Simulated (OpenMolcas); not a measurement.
**Multiconfigurational calculation, with input and output: Ag²⁺ complex**

Ag²⁺ with 8 ligands (F; cube, 2.479 Å), embedded in CaF2 by model potentials and point charges, whose field is part of the energies. Computed at this level: state-averaged SS-CASPT2, IPEA shift 0.25, imaginary shift 0.1 hartree, closed shells 4s 4p of the metal and the valence shells of the ligands correlated, active space 9 electrons in the shell 4d, basis ANO-RCC-VDZP on the metal and ANO-RCC-VDZP on the ligands, DKH2 scalar Hamiltonian, spin-orbit coupling by RASSI with atomic mean-field integrals (OpenMolcas).

The input:
```
&GATEWAY
Basis set
Ag.ANO-RCC-VDZP.
Ag1 0.0 0.0 0.0 Angstrom
End of basis
Basis set
F.ANO-RCC-VDZP.
L1 1.431251 1.431251 1.431251 Angstrom
L2 1.431251 1.431251 -1.431251 Angstrom
L3 1.431251 -1.431251 1.431251 Angstrom
L4 1.431251 -1.431251 -1.431251 Angstrom
End of basis
Basis set
Ca.EMB-AIMP.Pascual.0s.0s.ECP.CaF2.
PseudoCharge
* 21 symmetry-unique lattice sites within 7.6 angstrom
End of basis
Basis set
F.EMB-AIMP.Pascual.0s.0s.ECP.CaF2.
PseudoCharge
* 40 symmetry-unique lattice sites within 7.6 angstrom
End of basis
Symmetry
XYZ
AngMom=0.0 0.0 0.0
AMFI
RICD
XField
1348 Angstrom 0
* Evjen-weighted lattice charges
&SEWARD
&RASSCF
FileOrb=start.orb
Symmetry=1
Spin=2
nActEl=9 0 0
Inactive=29 29
Ras2=5 0
CIRoot=5 5 1
SDav=5
CIMx=300
Iter=150 100
PrWF=0.3
OrbListing=Nothing
MaxOrb=0
LevShft=1.0
>>> COPY $Project.JobIph JOB001
&RASSI
NrOfJobIphs=1 5
1 2 3 4 5
IphNames
JOB001
EJob
SpinOrbit
DIPRint=1.0
SOCoupling=1000.0
Subsets=2
Property=9
'ANGMOM' 1 'ANGMOM' 2 'ANGMOM' 3 'MLTPL  1' 1 'MLTPL  1' 2 'MLTPL  1' 3
'AMFI' 1 'AMFI' 2 'AMFI' 3
SOProperty=3
'ANGMOM' 1 'ANGMOM' 2 'ANGMOM' 3
>>> COPY JOB001 $Project.JobIph
&CASPT2
Multistate=5 1 2 3 4 5
NoMult
Frozen=12 10
IPEA=0.25
Imaginary=0.1
MaxIter=60
WThr=0.0 0.3 0.05
PrWF=0.5
NoMix
```

The file start.orb holds starting orbitals from an earlier step. A driver script formed the levels outside the program, from RASSI's spin-orbit matrix and the CASPT2 energies (for multi-state variants, the effective Hamiltonian), averaged over the components of each term or state. The log and the time are those of the CASPT2 step.

Hardware: 1 thread of Arm Neoverse V1, 24 GiB of memory available, shared host.

Command:
```bash
OMP_NUM_THREADS=1 MOLCAS_MEM=2457 MOLCAS_PROJECT=a pymolcas a.inp > a.log  # once for each step of the input, in one work folder
```

The program's output (extracts):
```
--- CASPT2 ---
Orbital specifications:
      -----------------------

      Symmetry species                           1   2
                                                ag  au
      Frozen orbitals                           12  10
      Inactive orbitals                         17  19
      Active orbitals                            5   0
      Secondary orbitals                        43  49
      Deleted orbitals                           0   0
      Number of basis functions                 77  78
Type of calculation                        SS-CASPT2
      Fock operator                              state-specific
      IPEA shift                                 0.25
      Real shift                                 0.00
      Imaginary shift                            0.10
      The input orbitals will be transformed to quasi-canonical
Reference energy:       -6109.6941946870
      E2 (Non-variational):      -1.9549686084
      Shift correction:          -0.0011897770
      E2 (Variational):          -1.9561583855
      Total energy:           -6111.6503530724
      Residual norm:              0.0000001133
      Reference weight:           0.69309
      Contributions to the CASPT2 correlation energy
      Active & Virtual Only:         -0.1833572487
      One Inactive Excited:          -0.1728824907
      Two Inactive Excited:          -1.5987288690
Reference energy:       -6109.6941946869
      E2 (Non-variational):      -1.9549669620
      Shift correction:          -0.0011890119
      E2 (Variational):          -1.9561559738
      Total energy:           -6111.6503506608
      Residual norm:              0.0000001088
      Reference weight:           0.69310
      Contributions to the CASPT2 correlation energy
      Active & Virtual Only:         -0.1833502104
      One Inactive Excited:          -0.1728760444
      Two Inactive Excited:          -1.5987407072
::    CASPT2 Root  1     Total energy:  -6111.65035307
::    CASPT2 Root  2     Total energy:  -6111.65035066
::    CASPT2 Root  3     Total energy:  -6111.65018929
::    CASPT2 Root  4     Total energy:  -6111.62115375
::    CASPT2 Root  5     Total energy:  -6111.62111874
```

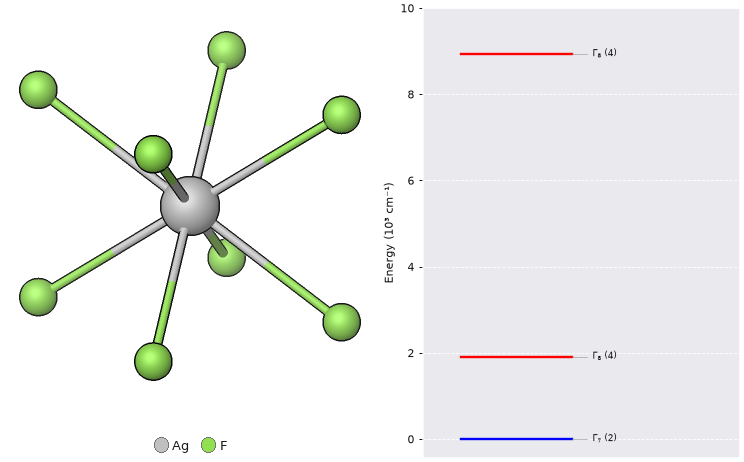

**Figure 1.** Ag²⁺ (4d⁹) as a dopant in CaF₂, a cluster with its 8 nearest F⁻ at 2.479 Å (cube) embedded in model potentials and point charges; the geometry was set, not optimised, and its levels. Labels give the representation in O, Td, D4 or D3 as the site allows (double group for half-integer spin) where it could be assigned and, in brackets, the degeneracy; spin-free states, where drawn, share the zero of the spin-orbit levels. The ground level is Γ₇, a Kramers doublet, 100 % from states of spin multiplicity 2. Its principal g values are 1.88, 1.88 and 1.88, isotropic. The next level lies at 1,910 cm⁻¹ (Γ₈).

Key numbers:

- outcome: converged
- energy of the lowest spin-free term: −6111.65030 hartree
- energy of the lowest spin-orbit level: −6111.65840 hartree
- CASPT2 correlation energy: −1.9561 hartree
- largest spread among components of a term: 35.9 cm⁻¹
- lowest reference weight: 0.693
- wall time: 21 s
- peak memory: 0.39 GiB

Remarks:

To bear in mind: the geometry is set by hand, with no relaxation.
